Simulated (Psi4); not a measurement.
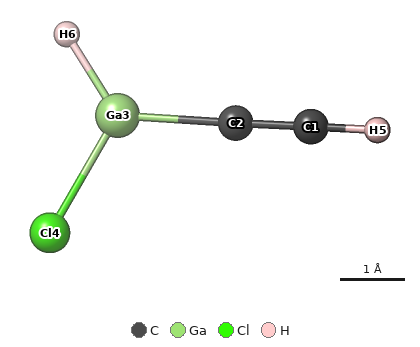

The input geometry (ball-and-stick view, seen at a tilt; atoms are numbered from 1 in the order of the input). Sticks mark near contacts. Bond lengths as drawn: Cl–Ga 2.14 Å, C–C 1.21 Å, C–Ga 1.90 Å, C–H 1.07 Å and Ga–H 1.55 Å.

# Single-point calculation of C2H2ClGa

The run: single-point calculation of C2H2ClGa. Method and program: r2SCAN/def2-SVP, RKS (Psi4 1.11).

The geometry comes from this level: PBE0-D4/def2-TZVP.

## Output
```
Psi4 1.11 release

   => Loading Basis Set <=

    Name: DEF2-SVP
    Role: ORBITAL
    Keyword: BASIS

         ---------------------------------------------------------
                                   SCF
                              RKS Reference
                        1 Threads,   1525 MiB Core
         ---------------------------------------------------------

  ==> Geometry <==

    Molecular point group: c1
    Full point group: C1

    Geometry (in Angstrom), charge = 0, multiplicity = 1:

       Center              X                  Y                   Z               Mass
    ------------   -----------------  -----------------  -----------------  -----------------
         C            1.096509029342     1.785692099164    -2.027273791306    12.000000000000
         C            0.765709029342     1.140292099164    -1.061473791306    12.000000000000
         GA           0.265809029342     0.140592099164     0.475226208694    68.925573500000
         CL          -1.226690970658    -1.357807900836     0.151326208694    34.968852682000
         H            1.385809029342     2.353492099164    -2.882673791306     1.007825032230
         H            0.825209029342     0.304492099164     1.908326208694     1.007825032230

  Running in c1 symmetry.

  Rotational constants: A =      0.29891  B =      0.06972  C =      0.05653 [cm^-1]
  Rotational constants: A =   8961.08555  B =   2090.02813  C =   1694.75417 [MHz]
  Nuclear repulsion =  282.712589753474390

  Charge       = 0
  Multiplicity = 1
  Electrons    = 62
  Nalpha       = 31
  Nbeta        = 31

  ==> Algorithm <==

  SCF Algorithm Type is DF.
  DIIS enabled.
  MOM disabled.
  Fractional occupation disabled.
  Guess Type is SAD.
  Energy threshold   = 1.00e-06
  Density threshold  = 1.00e-06
  Integral threshold = 1.00e-12

  ==> Primary Basis <==

  Basis Set: DEF2-SVP
    Blend: DEF2-SVP
    Number of shells: 38
    Number of basis functions: 88
    Number of Cartesian functions: 94
    Spherical Harmonics?: true
    Max angular momentum: 2

  ==> DFT Potential <==

   => LibXC <=

    Version 7.1.2

   => Composite Functional: R2SCAN <=

    r2SCAN Meta-GGA XC Functional  (0.1021/acs.jpclett.0c02405)

    Deriv               =              1
    GGA                 =           TRUE
    Meta                =           TRUE

    Exchange Hybrid     =          FALSE
    MP2 Hybrid          =          FALSE

   => Exchange Functionals <=

    1.0000   XC_MGGA_X_R2SCAN

   => Correlation Functionals <=

    1.0000   XC_MGGA_C_R2SCAN

   => LibXC Density Thresholds  <==

    XC_MGGA_C_R2SCAN:  1.00E-15
    XC_MGGA_X_R2SCAN:  1.00E-11

   => Molecular Quadrature <=

    Radial Scheme          =       TREUTLER
    Pruning Scheme         =           NONE
    Nuclear Scheme         =       TREUTLER

    Blocking Scheme        =         OCTREE
    BS radius alpha        =              1
    Pruning alpha          =              1
    Radial Points          =             75
    Spherical Points       =            302
    Total Points           =         130045
    Total Blocks           =           1034
    Max Points             =            255
    Max Functions          =             82
    Weights Tolerance      =       1.00E-15

   => Loading Basis Set <=

    Name: (DEF2-SVP AUX)
    Role: JKFIT
    Keyword: DF_BASIS_SCF

  ==> Integral Setup <==

  DFHelper Memory: AOs need 0.036 GiB; user supplied 0.546 GiB.
  SCF_SUBTYPE=INCORE selected. In-core MEM_DF algorithm will be used.
  Using in-core AOs.

  ==> MemDFJK: Density-Fitted J/K Matrices <==

    J tasked:                   Yes
    K tasked:                    No
    wK tasked:                   No
    Memory [MiB]:               558
    Algorithm:                 Core
    Schwarz Cutoff:           1E-12
    Mask sparsity (%):       5.1911
    Fitting Condition:        1E-10

   => Auxiliary Basis Set <=

  Basis Set: (DEF2-SVP AUX)
    Blend: DEF2-UNIVERSAL-JKFIT
    Number of shells: 160
    Number of basis functions: 580
    Number of Cartesian functions: 744
    Spherical Harmonics?: true
    Max angular momentum: 5

  Cached 100.0% of DFT collocation blocks in 0.572 [GiB].

  Minimum eigenvalue in the overlap matrix is 7.8913804847E-04.
  Reciprocal condition number of the overlap matrix is 1.8456970543E-04.
    Using symmetric orthogonalization.

  ==> Pre-Iterations <==

  SCF Guess: Superposition of Atomic Densities via on-the-fly atomic UHF (no occupation information).

   -------------------------
    Irrep   Nso     Nmo
   -------------------------
     A         88      88
   -------------------------
    Total      88      88
   -------------------------

  ==> Iterations <==

                           Total Energy        Delta E     RMS |[F,P]|

   @DF-RKS iter SAD: -2458.46391328935078   -2.45846e+03   0.00000e+00
   @DF-RKS iter   1: -2459.77244049610727   -1.30853e+00   3.03326e-02 DIIS/ADIIS
   @DF-RKS iter   2: -2409.54111961004128    5.02313e+01   9.41499e-02 DIIS/ADIIS
   @DF-RKS iter   3: -2459.79059344609823   -5.02495e+01   3.54259e-02 DIIS/ADIIS
   @DF-RKS iter   4: -2461.78830908679038   -1.99772e+00   5.52518e-03 DIIS/ADIIS
   @DF-RKS iter   5: -2461.67270775166298    1.15601e-01   7.31065e-03 DIIS/ADIIS
   @DF-RKS iter   6: -2461.90275987230052   -2.30052e-01   1.89685e-03 DIIS/ADIIS
   @DF-RKS iter   7: -2461.91798469952982   -1.52248e-02   3.88514e-04 DIIS/ADIIS
   @DF-RKS iter   8: -2461.91865039881122   -6.65699e-04   7.43360e-05 DIIS
   @DF-RKS iter   9: -2461.91867839770430   -2.79989e-05   2.58385e-05 DIIS
   @DF-RKS iter  10: -2461.91866910633462    9.29137e-06   5.16561e-05 DIIS
   @DF-RKS iter  11: -2461.91868066949473   -1.15632e-05   1.13831e-05 DIIS
   @DF-RKS iter  12: -2461.91868093531184   -2.65817e-07   1.81421e-06 DIIS
   @DF-RKS iter  13: -2461.91868093617813   -8.66294e-10   1.75011e-06 DIIS
   @DF-RKS iter  14: -2461.91868094671599   -1.05379e-08   7.53489e-07 DIIS
  Energy and wave function converged.

  ==> Post-Iterations <==

   Electrons on quadrature grid:
      Ntotal   =   61.9999980136 ; deviation = -1.986e-06

    Orbital Energies [Eh]
    ---------------------

    Doubly Occupied:

       1A   -371.983808     2A   -101.155969     3A    -45.759027
       4A    -40.495272     5A    -40.491625     6A    -40.490673
       7A    -10.070257     8A    -10.053656     9A     -9.355437
      10A     -7.103071    11A     -7.098266    12A     -7.096746
      13A     -5.480808    14A     -3.753795    15A     -3.744812
      16A     -3.740954    17A     -0.809041    18A     -0.795271
      19A     -0.792840    20A     -0.789788    21A     -0.789217
      22A     -0.745797    23A     -0.712720    24A     -0.523559
      25A     -0.454635    26A     -0.356257    27A     -0.333924
      28A     -0.301920    29A     -0.280749    30A     -0.279886
      31A     -0.274427

    Virtual:

      32A     -0.091277    33A     -0.026041    34A     -0.003248
      35A      0.032785    36A      0.073470    37A      0.097991
      38A      0.110039    39A      0.158683    40A      0.230136
      41A      0.242639    42A      0.255949    43A      0.289767
      44A      0.320873    45A      0.389183    46A      0.422266
      47A      0.449224    48A      0.499419    49A      0.519600
      50A      0.525095    51A      0.593952    52A      0.642141
      53A      0.675252    54A      0.681378    55A      0.693752
      56A      0.746920    57A      0.771283    58A      0.781407
      59A      0.814548    60A      0.868092    61A      0.918462
      62A      0.931055    63A      0.984464    64A      1.015557
      65A      1.062657    66A      1.242409    67A      1.268209
      68A      1.331586    69A      1.379985    70A      1.520992
      71A      1.532193    72A      1.573820    73A      1.660062
      74A      1.780826    75A      1.819669    76A      1.869208
      77A      1.930085    78A      1.950474    79A      2.021787
      80A      2.042539    81A      2.078589    82A      2.135867
      83A      2.186793    84A      2.447558    85A      2.734179
      86A      2.748839    87A      2.770755    88A      3.713198

    Final Occupation by Irrep:
              A
    DOCC [    31 ]
    NA   [    31 ]
    NB   [    31 ]

  @DF-RKS Final Energy: -2461.91868094671599

   => Energetics <=

    Nuclear Repulsion Energy =            282.7125897534743899
    One-Electron Energy =               -3985.2414088073783205
    Two-Electron Energy =                1355.3751213016273596
    DFT Exchange-Correlation Energy =    -114.7649831944393526
    Empirical Dispersion Energy =           0.0000000000000000
    VV10 Nonlocal Energy =                  0.0000000000000000
    Total Energy =                      -2461.9186809467159947

Computation Completed

Properties will be evaluated at   0.000000,   0.000000,   0.000000 [a0]

Properties computed using the SCF density matrix

 Multipole Moments:

 ------------------------------------------------------------------------------------
     Multipole            Electronic (a.u.)      Nuclear  (a.u.)        Total (a.u.)
 ------------------------------------------------------------------------------------

 L = 1.  Multiply by 2.5417464519 to convert [e a0] to [Debye]
 Dipole X            :         -0.9257359            1.4563360            0.5306001
 Dipole Y            :         -2.2244499            2.8147662            0.5903163
 Dipole Z            :          4.0865508           -4.1616967           -0.0751459
 Magnitude           :                                                    0.7972808

 ------------------------------------------------------------------------------------

	total time  =         18 seconds =       0.30 minutes

    Psi4 run time: 0:00:18.06
```

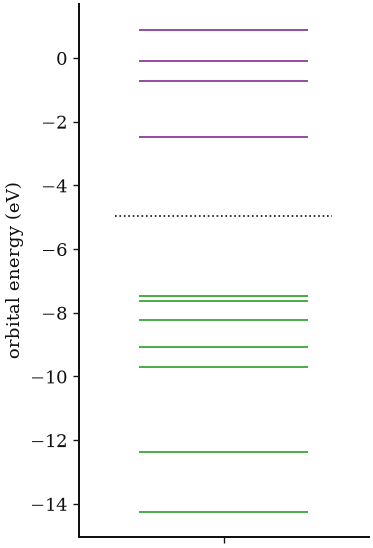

Orbital energies near the frontier; the dotted line parts filled from empty levels, and levels within 0.02 eV of each other stand side by side. Highest filled −7.47 eV, lowest empty −2.48 eV, 4.99 eV apart.

This output came from the following input.

## The input (input.dat)
```
memory 1.6 GB

molecule geom {
  0 1
  C      0.577800     1.057900    -1.454500
  C      0.247000     0.412500    -0.488700
  Ga    -0.252900    -0.587200     1.048000
  Cl    -1.745400    -2.085600     0.724100
  H      0.867100     1.625700    -2.309900
  H      0.306500    -0.423300     2.481100
  units angstrom
  symmetry c1
}

set {
  basis         def2-SVP
  scf_type      df
  diis_max_vecs 4
}

energy_value = energy('r2scan')
```

Launch command:
```bash
psi4 -n 1 input.dat output.dat
```

## Key numbers

```csv
quantity,value
outcome,converged
total energy,−2461.918681 hartree
basis functions,88
HOMO,−7.47 eV
LUMO,−2.48 eV
dipole moment,2.03 D
hardware,"1 thread of AMD EPYC (Zen 3), 192 GiB of memory available, shared host"
wall time,20 s
peak memory,0.83 GiB
```
